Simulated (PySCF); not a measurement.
NMR shielding calculation, with input and output: C2H4F2S

The run: NMR shielding calculation of C2H4F2S, SMILES FC(F)CS. Method and program: GIAO KT3/pcSseg-2 NMR shielding, non-relativistic, gas phase (PySCF 2.14.0).

The geometry comes from this level: PBE0-D3(BJ)/def2-SVP. Figures and captions count atoms from 1; the log counts them from 0 in places.

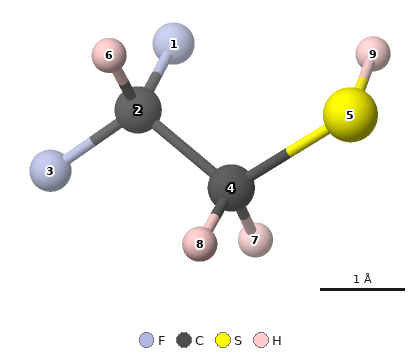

Fig. 1: The input geometry (ball-and-stick view, seen at a tilt; atoms are numbered from 1 in the order of the input). Bond lengths as drawn: C–C 1.51 Å, C–F 1.35 Å, C–H 1.10 Å, C–S 1.81 Å and H–S 1.35 Å.

Input
```
{"job": {"xc": "KT3", "basis": "pcSseg-2", "kind": "nmr", "pop": true}, "charge": 0, "multiplicity": 1}
F     -1.097668     1.216864    -0.375829
C     -0.913483    -0.056705     0.045160
F     -1.717775    -0.851549    -0.694277
C      0.523383    -0.462987    -0.165714
S      1.681309     0.488739     0.848164
H     -1.222264    -0.119711     1.103308
H      0.759052    -0.383295    -1.238549
H      0.643676    -1.515367     0.129677
H      1.357332     1.690006     0.322880
```

The first line tells a small driver script what to run in PySCF; the rest is the geometry in Å.

Launched with:
```bash
OMP_NUM_THREADS=1 python <driver script> task.json out
```

The program's output
```
coarse grid: 8448 points
cycle   1  E = -682.9242133675  dE =  5.159e-01  |g| = 8.688e-01  |ddm| = 1.985e+00
cycle   2  E = -682.6521090736  dE =  2.721e-01  |g| = 1.584e+00  |ddm| = 1.344e+00
cycle   3  E = -683.0360902106  dE = -3.840e-01  |g| = 1.234e-01  |ddm| = 9.505e-01
cycle   4  E = -683.0388457121  dE = -2.756e-03  |g| = 5.601e-02  |ddm| = 1.422e-01
cycle   5  E = -683.0395613358  dE = -7.156e-04  |g| = 1.734e-02  |ddm| = 5.646e-02
cycle   6  E = -683.0396341127  dE = -7.278e-05  |g| = 4.292e-03  |ddm| = 2.305e-02
cycle   7  E = -683.0396383554  dE = -4.243e-06  |g| = 1.328e-03  |ddm| = 4.971e-03
final grid: 78864 points
cycle   8  E = -683.0555060407  dE = -3.147e-04  |g| = 2.634e-02  |ddm| = 9.893e-02
cycle   9  E = -683.0552991380  dE =  2.069e-04  |g| = 4.499e-02  |ddm| = 3.075e-02
cycle  10  E = -683.0555942879  dE = -2.951e-04  |g| = 2.863e-03  |ddm| = 2.111e-02
cycle  11  E = -683.0555954517  dE = -1.164e-06  |g| = 1.260e-03  |ddm| = 2.872e-03
cycle  12  E = -683.0555958493  dE = -3.975e-07  |g| = 2.371e-04  |ddm| = 1.345e-03
cycle  13  E = -683.0555958608  dE = -1.150e-08  |g| = 9.327e-05  |ddm| = 2.860e-04
cycle  14  E = -683.0555958630  dE = -2.188e-09  |g| = 1.300e-05  |ddm| = 8.475e-05
cycle  15  E = -683.0555958630  dE = -2.183e-11  |g| = 6.156e-06  |ddm| = 1.136e-05
```

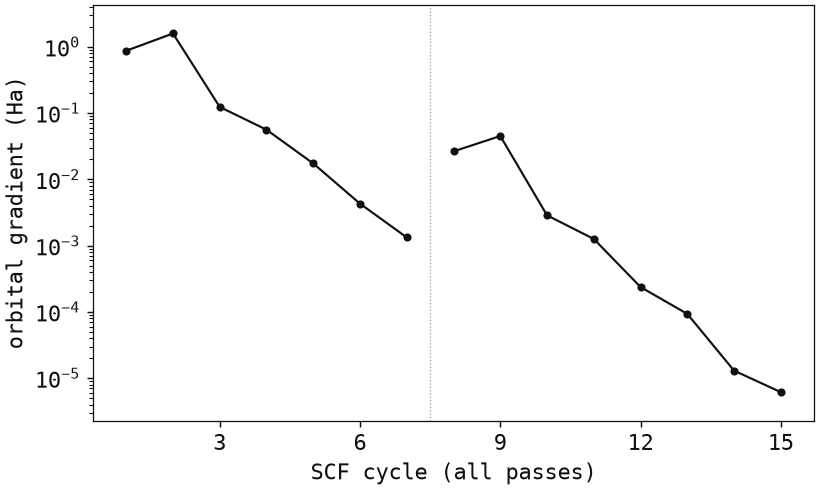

Fig. 2: Convergence of the self-consistent field: orbital gradient against the SCF cycle. The dotted line marks the change from a coarse to the final integration grid. The first 7 cycles use a coarse grid, the final grid takes over at cycle 8, and the field converges after 15 cycles in all.

```
converged SCF energy = -683.0555958630

GIAO shielding tensors (ppm)
atom      isotropic    diamagn.    paramagn.     s11        s22        s33       span
  0 F      301.713     471.441    -169.728    210.387    332.295    362.459    152.072
  1 C       58.697     238.602    -179.905     40.351     62.127     73.612     33.261
  2 F      283.342     468.662    -185.321    193.317    324.185    332.523    139.207
  3 C      146.619     245.762     -99.143    127.606    146.717    165.534     37.928
  4 S      614.517    1056.699    -442.183    508.251    525.599    809.700    301.449
  5 H       25.534      28.948      -3.414     23.118     25.051     28.435      5.318
  6 H       28.397      30.017      -1.620     23.188     27.999     34.005     10.817
  7 H       29.117      29.771      -0.654     24.014     28.372     34.966     10.952
  8 H       29.631      30.627      -0.996     22.311     28.546     38.037     15.726
```

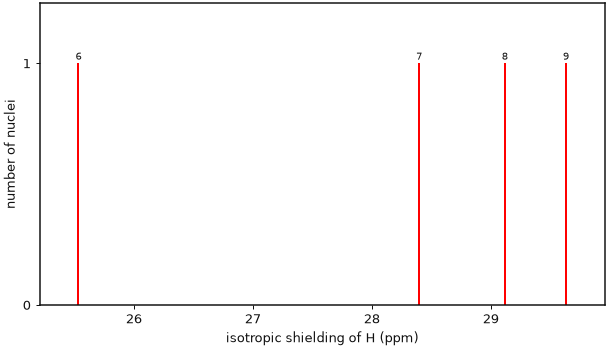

Fig. 3: Isotropic shieldings of the hydrogen nuclei in this fixed geometry, labelled by atom number; shielding grows to the right, so chemical shift grows to the left. The least shielded is H6 (25.5 ppm), the most shielded H9 (29.6 ppm).

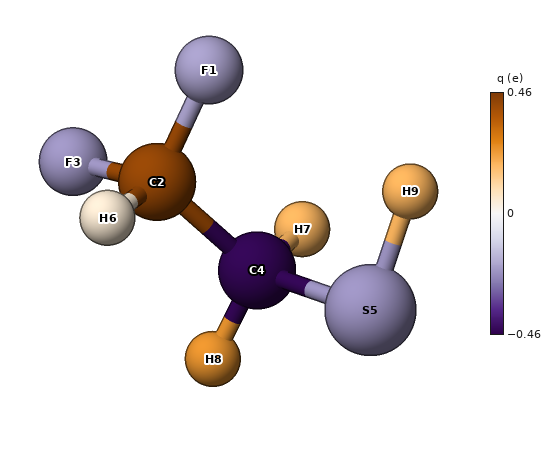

Fig. 4: ESP-fitted charges, as the colour of each atom (ball-and-stick view, seen at a tilt; atoms are numbered from 1 in the order of the input). By element: F −0.22 to −0.20, C −0.44 to +0.42, S −0.22 and H +0.05 to +0.24 e.

Results in brief

| quantity | value |
| --- | --- |
| outcome | converged |
| total energy | −683.055596 hartree |
| HOMO | −6.21 eV |
| LUMO | −0.94 eV |
| dipole moment | 0.76 D |
| isotropic shielding, F | 283.3 to 301.7 ppm |
| isotropic shielding, C | 58.7 to 146.6 ppm |
| isotropic shielding, S | 614.5 ppm |
| isotropic shielding, H | 25.5 to 29.6 ppm |
| hardware | 1 CPU thread, shared host |
| wall time | 29 s |
| peak memory | 0.98 GiB |

Hardware used: one thread of Arm Neoverse V2. The machine was shared with other jobs.
